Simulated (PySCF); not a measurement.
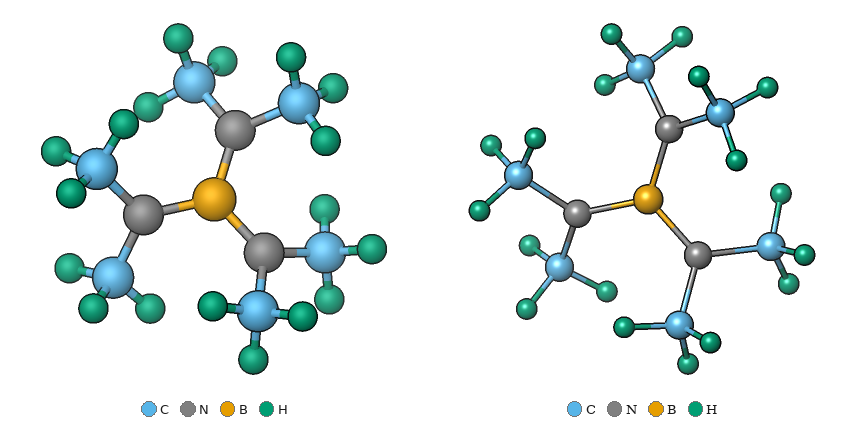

The same structure drawn twice, from different directions.

The geometry was computed by an optimisation with PBE0-D3(BJ)/def2-SVP. No frequency run is at hand to confirm it as a minimum.

Describe the molecule.

The molecule is C₆H₁₈BN₃. Its SMILES string is `CN(C)B(N(C)C)N(C)C`. It has no ring. This geometry has D3 symmetry. Coordination: 6 C tetrahedral; 3 N trigonal planar; 1 B trigonal planar.

More results for the same structure follow; atom numbers are the same in all pictures, views and colours differ.

Shape

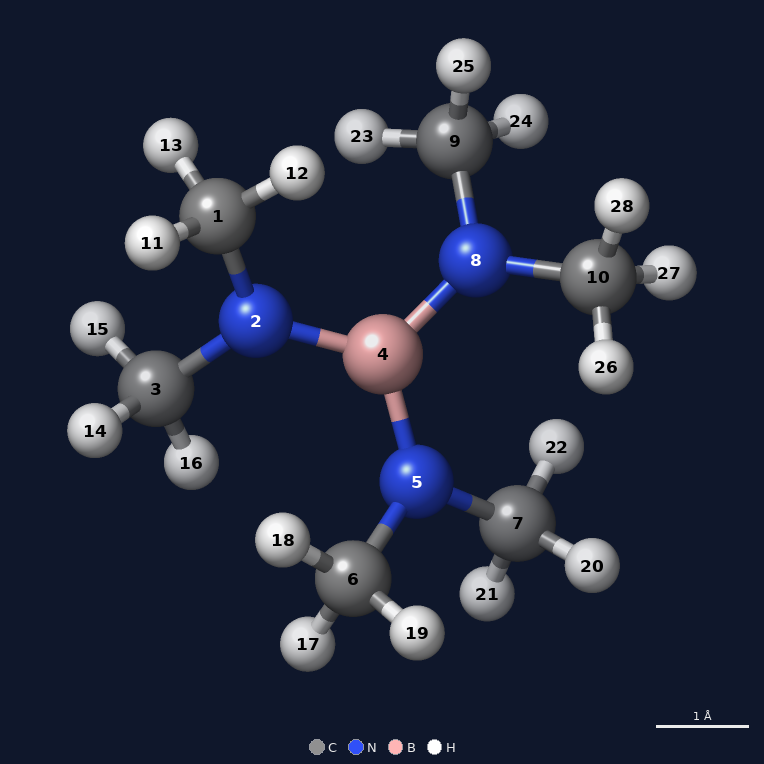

Atoms carry their numbers in the input. No frequency run is at hand to confirm it as a minimum.

List the bonds and their lengths. Leave out bonds to hydrogen.

| bond | length (Å) | order |
| --- | --- | --- |
| C1–N2 | 1.436 | single |
| N2–C3 | 1.437 | single |
| N2–B4 | 1.441 | single |
| B4–N5 | 1.440 | single |
| B4–N8 | 1.441 | single |
| N5–C6 | 1.437 | single |
| N5–C7 | 1.437 | single |
| N8–C9 | 1.437 | single |
| N8–C10 | 1.436 | single |

Charges

The questions are on Hirshfeld charges. No frequency run is at hand to confirm it as a minimum. Properties computed with PBE0/pcSseg-1 in acetonitrile (IEF-PCM) (PySCF 2.14.0).

Give the Hirshfeld charges atom by atom.

```csv
atom,value (e)
C1,−0.07
N2,−0.13
C3,−0.07
B4,0.18
N5,−0.13
C6,−0.07
C7,−0.07
N8,−0.13
C9,−0.07
C10,−0.07
H11,0.03
H12,0.04
H13,0.03
H14,0.03
H15,0.03
H16,0.04
H17,0.03
H18,0.04
H19,0.03
H20,0.03
H21,0.03
H22,0.04
H23,0.04
H24,0.03
H25,0.03
H26,0.04
H27,0.03
H28,0.03
```

NMR shielding

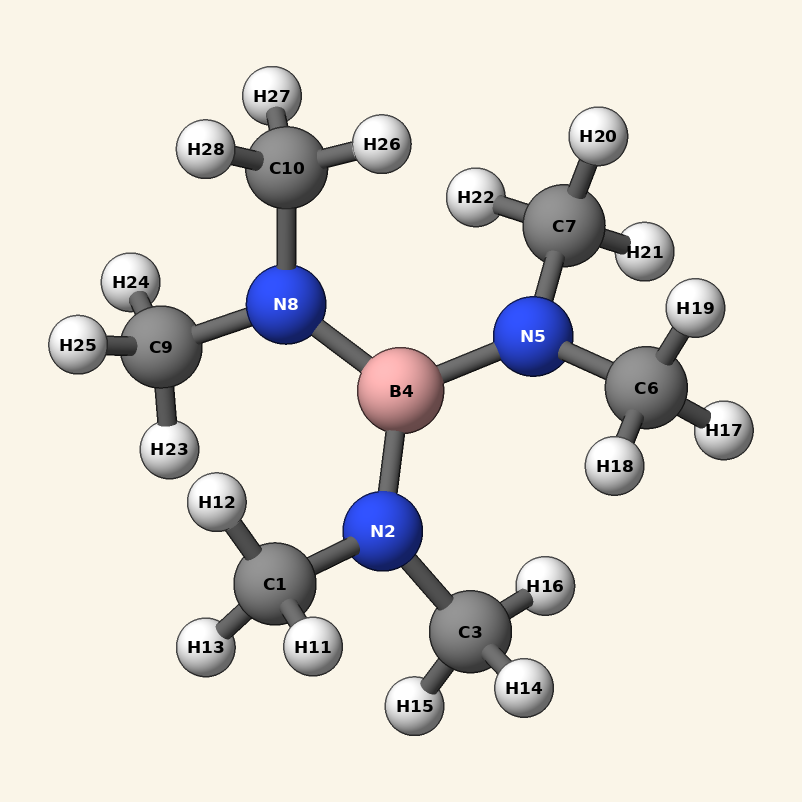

No frequency run is at hand to confirm it as a minimum. Level of theory: GIAO WP04/pcSseg-1 NMR shielding, non-relativistic, IEF-PCM chloroform (PySCF 2.14.0). Principal shieldings σ11 ≤ σ22 ≤ σ33, span Ω = σ33 − σ11, skew κ = 3(σiso − σ22)/Ω.

Give the shielding tensors of the N atoms.

```tsv
atom	σ11	σ22	σ33	σiso	Ω	κ
N2, N5, N8	155.5	201.6	232.1	196.4	76.6	−0.20
```

Shieldings and span in ppm.

Levels of theory compared

No frequency run is at hand to confirm it as a minimum. Program: PySCF 2.14.0.

Compare HOMO energy (eV), HOMO–LUMO gap (eV) at these levels: PBE0/pcSseg-1 in acetonitrile (IEF-PCM); PBE0/pcSseg-1 in chloroform (IEF-PCM); PBE0/pcSseg-1 in methanol (IEF-PCM); WP04/pcSseg-1 in chloroform (IEF-PCM); ωB97X-D/pcSseg-1 in chloroform (IEF-PCM).

```csv
level,HOMO energy (eV),HOMO–LUMO gap (eV)
PBE0/pcSseg-1 in acetonitrile (IEF-PCM),−5.78,7.07
PBE0/pcSseg-1 in chloroform (IEF-PCM),−5.77,7.05
PBE0/pcSseg-1 in methanol (IEF-PCM),−5.78,7.06
WP04/pcSseg-1 in chloroform (IEF-PCM),−6.91,6.76
ωB97X-D/pcSseg-1 in chloroform (IEF-PCM),−7.60,10.68
```

Wall-clock times with 28 atoms in the input: PBE0/pcSseg-1 NMR shielding (3 runs), 1.7 min each; WP04/pcSseg-1 NMR shielding, 1.8 min; wB97X-D/pcSseg-1 NMR shielding, 2.4 min; PBE0-D3(BJ)/def2-SVP geometry optimisation, 4.5 min. They ran on one thread of AMD EPYC 7R43. The times give a sense of scale, and aren't a controlled comparison. The hosts were shared with other jobs, which can slow a run.
